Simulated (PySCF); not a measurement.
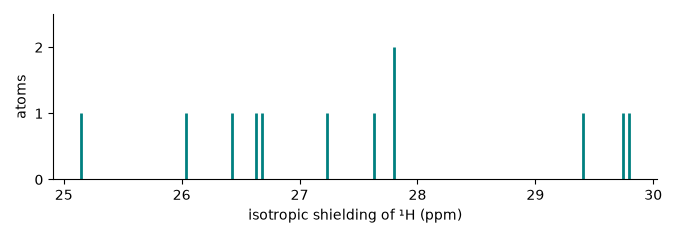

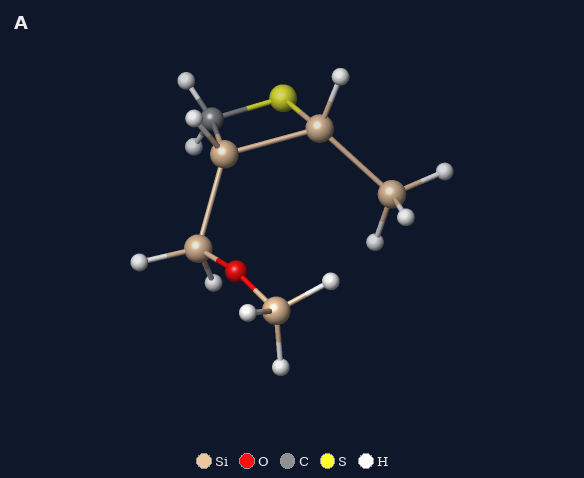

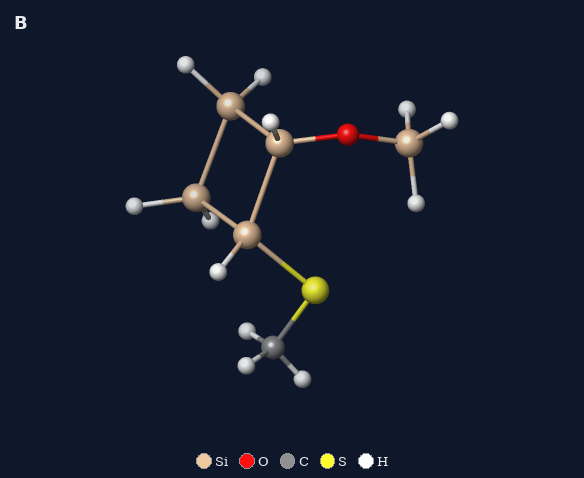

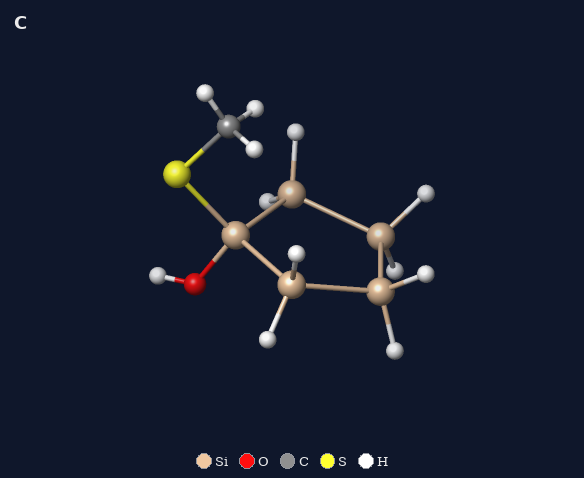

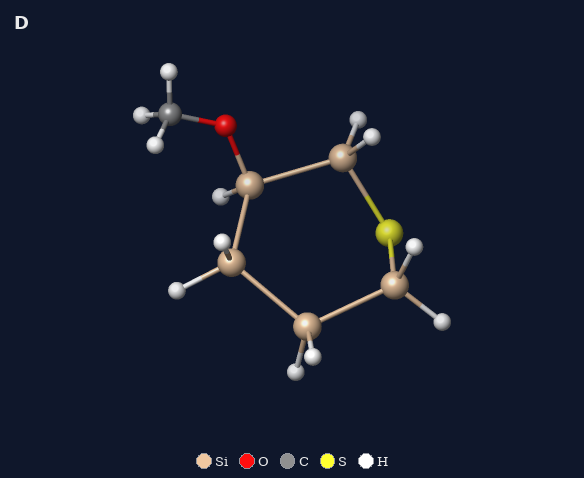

The sticks are computed shieldings of one of the molecules, for one fixed geometry (GFN2-xTB) with near-equal lines merged to their mean. Low shielding means a high chemical shift. Method: GIAO PBE0/pcSseg-1 NMR shielding, non-relativistic, gas phase (PySCF 2.14.0).

> Which molecule gives this pattern?

B, `CS[Si@@H]1[SiH2][SiH2][Si@@H]1O[SiH3]`. Its 12 H atoms give lines at 25.14, 26.03, 26.43, 26.63, 26.68, 27.23, 27.63, 27.80 (2 atoms), 29.40, 29.74, 29.80 ppm.

The geometry is semi-empirical. Around Si such bond lengths and angles can be off by a tenth of an ångström or more and by several degrees, and values that hang on the shape move with them.

Cost: 4 timed runs behind this (PBE0/pcSseg-1 NMR shielding; inputs of 20 atoms) took 1.7 to 2.5 min of wall time each, on one thread of Arm Neoverse N1. The hosts were shared with other jobs.
